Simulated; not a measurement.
**H8N2Si2: density, localisation and related maps**

```yaml
atoms:
  - { symbol: Si, position_ang: [-0.2672, 0.2996, -0.7132] }
  - { symbol: N, position_ang: [0.9152, 1.3303, 0.4313] }
  - { symbol: N, position_ang: [0.8598, 0.1037, -1.8580] }
  - { symbol: H, position_ang: [1.6273, 1.4744, -0.2949] }
  - { symbol: H, position_ang: [-1.3626, 1.3341, -0.7674] }
  - { symbol: Si, position_ang: [-1.0166, -1.4340, 0.7110] }
  - { symbol: H, position_ang: [0.5664, 2.2145, 0.7884] }
  - { symbol: H, position_ang: [1.3301, 0.7959, 1.1877] }
  - { symbol: H, position_ang: [0.8439, -0.5833, -2.5929] }
  - { symbol: H, position_ang: [-2.0149, -0.9954, 1.7323] }
  - { symbol: H, position_ang: [0.1475, -2.0033, 1.4557] }
  - { symbol: H, position_ang: [-1.6291, -2.5362, -0.0801] }
```

The product side of a reaction path; geometry: PBE0-D4/def2-TZVP.

All numbers below come from RKS PBE0-D4/def2-TZVPP.

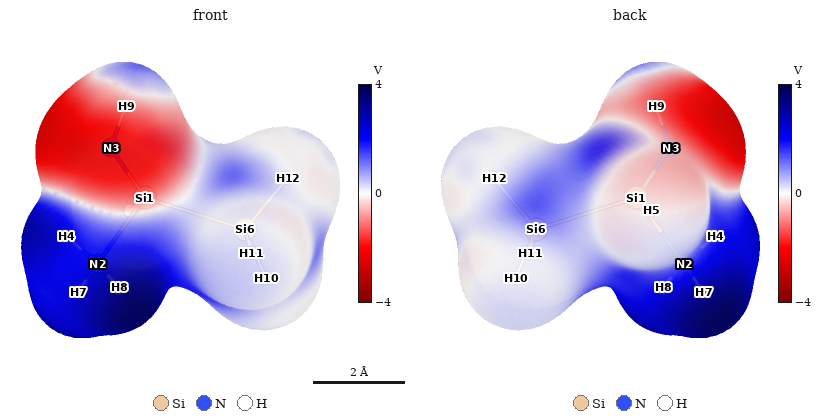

Figure 1. The electrostatic potential painted on the density surface at 0.004 e/bohr³, seen from the front and from behind; the colour scale runs from red (negative) to blue (positive).

Describe the electrostatic potential map.

Answer. The most negative region (about −2.6 V, or −60 kcal/mol for a unit charge) lies over N3, the most positive (about +3.9 V, or +90 kcal/mol for a unit charge) over H7 and H8. N3 is a likely acceptor of a hydrogen bond.

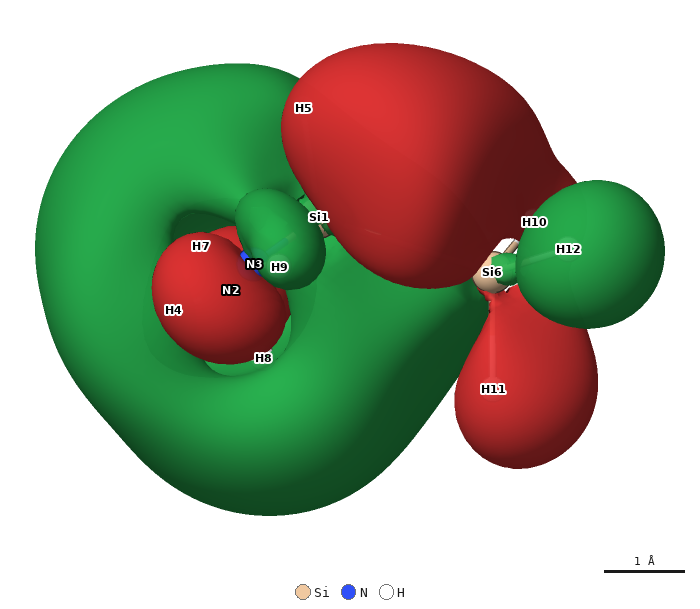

Figure 2. The LUMO at ±0.05 Å⁻³ᐟ² (green and red are the two phases), seen from one side.

Describe this orbital and give its energy.

Answer. Its weight (Hirshfeld) is mainly on Si1 (about 20 %), Si6 (about 20 %), H7 (about 15 %), H8 (about 15 %) and N2 (about 10 %). Its energy is −0.46 eV.

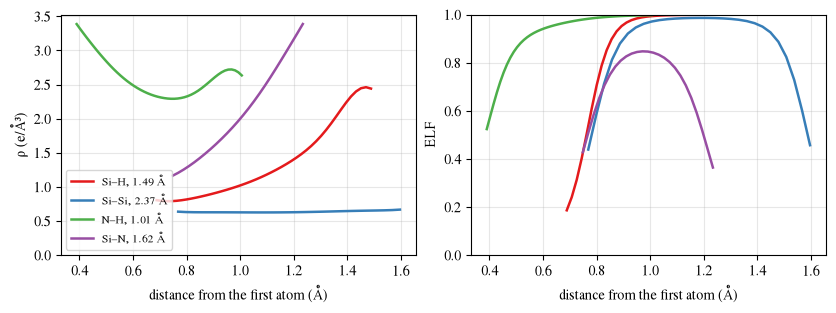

Figure 3. Electron density and ELF along straight lines between neighbouring atoms. The curves leave out the atomic cores.

Compare the contacts.

Answer. Si–H (1.49 Å): ρ is about 0.79 e/Å³ halfway; the ELF climbs to about 1 towards the hydrogen, as it does in any bond to H.
Si–Si (2.37 Å): the density is about 0.63 e/Å³ at the midpoint; the ELF peaks at about 1 between the atoms; localised, covalent bonding.
N–H (1.01 Å): ρ at the midpoint is about 2.8 e/Å³; the ELF climbs to about 1 towards the hydrogen: an ordinary covalent bond to hydrogen.
Si–N (1.62 Å): the density is about 1.3 e/Å³ at the midpoint; the ELF peaks at about 0.85 between the atoms: a polar covalent bond.

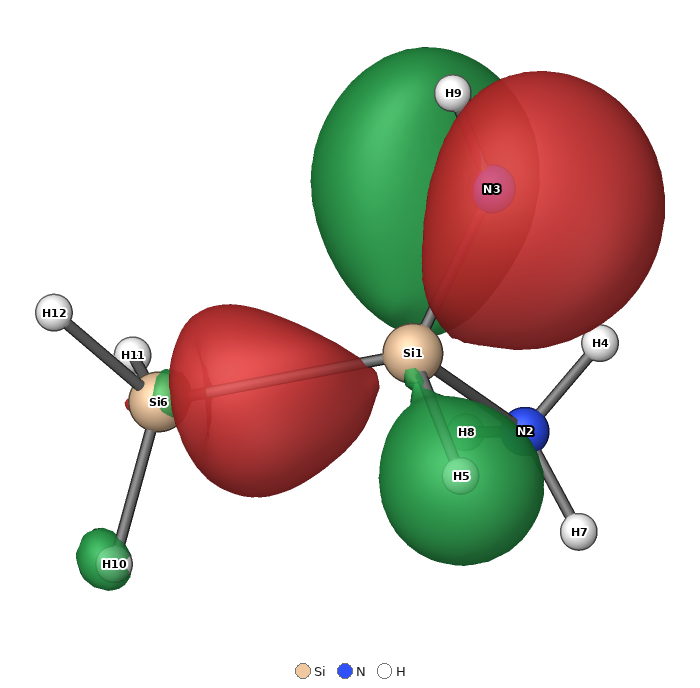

Figure 4. The HOMO at ±0.1 Å⁻³ᐟ² (green and red are the two phases), seen at an oblique angle.

Describe this orbital and give its energy.

Answer. It lies mainly on N3 (about 60 %), Si1 (about 15 %) and Si6 (about 10 %). Its energy is −5.50 eV.

Timing: the PBE0-D4/def2-TZVPP run behind this (12 atoms in its input) needed 3.2 s of wall time on 4 threads of Arm Neoverse V2. Launch command: `dft run in.yaml --threads 4 --pin off --events-out ev --progress --plain --max-ram 9574MiB`. The host was shared, so the time is rough. The program was a development build.
